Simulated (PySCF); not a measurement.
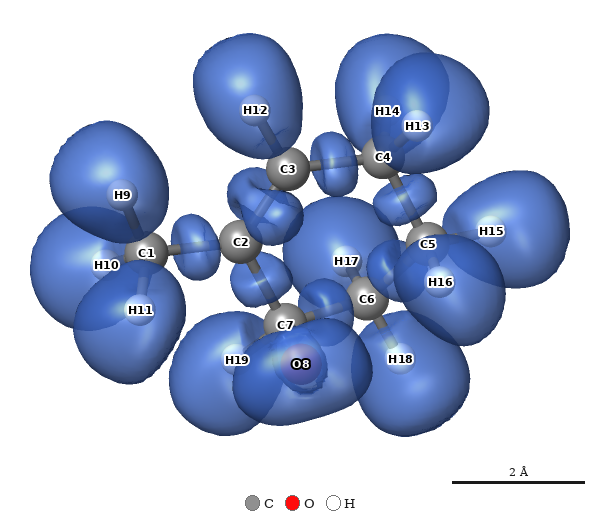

Figure 1: C7H11O (doublet). Isosurface of the ELF at 0.75 (blue), seen at a tilt. Core shells and regions of very low density are left out.

Geometry: GFN2-xTB.

Level of theory: UKS B3LYP, pcH-1 on C H O, non-relativistic, mean-field spin-orbit, GIAO (PySCF 2.14.0, density-fitted response routines).

The calculation's input:

```
{"job": {"kind": "epr", "basis": "pcH-1"}, "charge": 0, "multiplicity": 2}
C      2.465447     0.286048    -0.210414
C      0.983534     0.219307    -0.076629
C      0.165875     1.270274    -0.050306
C     -1.320469     1.222560     0.047748
C     -1.869718    -0.184441    -0.155201
C     -1.006395    -1.189099     0.595766
C      0.388095    -1.208705    -0.047422
O      0.420724    -1.407477    -1.356821
H      2.794171     1.313541    -0.346721
H      2.943877    -0.131391     0.675921
H      2.781629    -0.302523    -1.069376
H      0.604042     2.261028    -0.014173
H     -1.753285     1.906043    -0.687835
H     -1.604327     1.606020     1.035556
H     -2.908976    -0.234534     0.172777
H     -1.824329    -0.442688    -1.214851
H     -0.916385    -0.924550     1.651088
H     -1.432597    -2.190406     0.516251
H      1.079282    -1.859756     0.527181
```

Command:

```sh
OMP_NUM_THREADS=1 python probes_run.py task.json out
```

### Describe the localisation domains.

At this value the surface marks out seven regions between bonded C–C atoms (shared pairs), eleven regions around hydrogen nuclei and one region on O in which the atom's valence shell and bonds are merged. Along the contacts the grid gives the following. C–O (1.32 Å): the ELF peaks at about 0.90 between the atoms, as expected for a polar covalent bond. C–C (1.33 Å): the ELF peaks at about 0.95 between the atoms; a multiple bond.

The PySCF run behind this (19 atoms in its input) took 85 s of wall time on one thread of AMD EPYC 7B13, with a peak memory of 1.1 GiB. The host was shared with other jobs, which can slow a run.
